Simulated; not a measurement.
# Structure: 2H-WS₂ bilayer, 2H (AA')

2H-WS₂ bilayer, 2H (AA'); a = 3.157 Å in the plane. The picture shows the structure after relaxing cell and atoms with PBE with D3(BJ) dispersion.

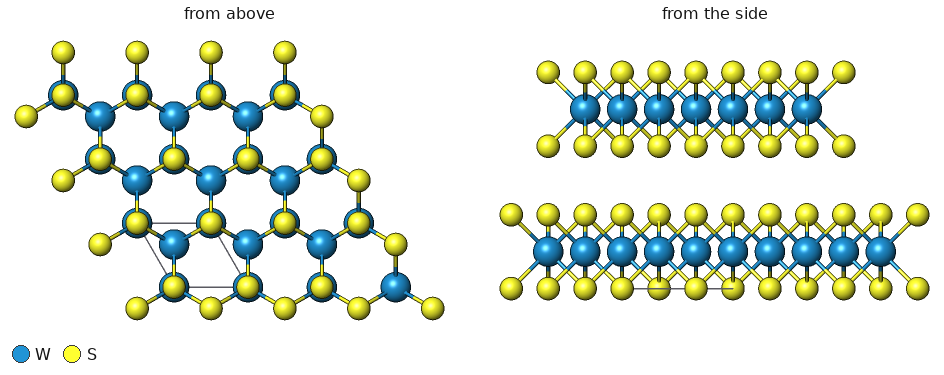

Two layers lie on one another. The gap between them, from the highest nuclei of one to the lowest of the next, measures 2.93 Å, and no bonds cross it. The closest atoms on its two sides are 3.45 Å apart. Each W has six S neighbours, 2.41 Å away, at the corners of a trigonal prism. Seen from above, the lower neighbours of W hide right under the upper ones, as in any trigonal prism that stands upright.

Cost of the run (cell relaxation, PBE-D3(BJ), WS2, 6 atoms, k-mesh 12×12×1, cutoff 420 eV): 45 s of wall time on 4 threads of Arm Neoverse V1, shared host.
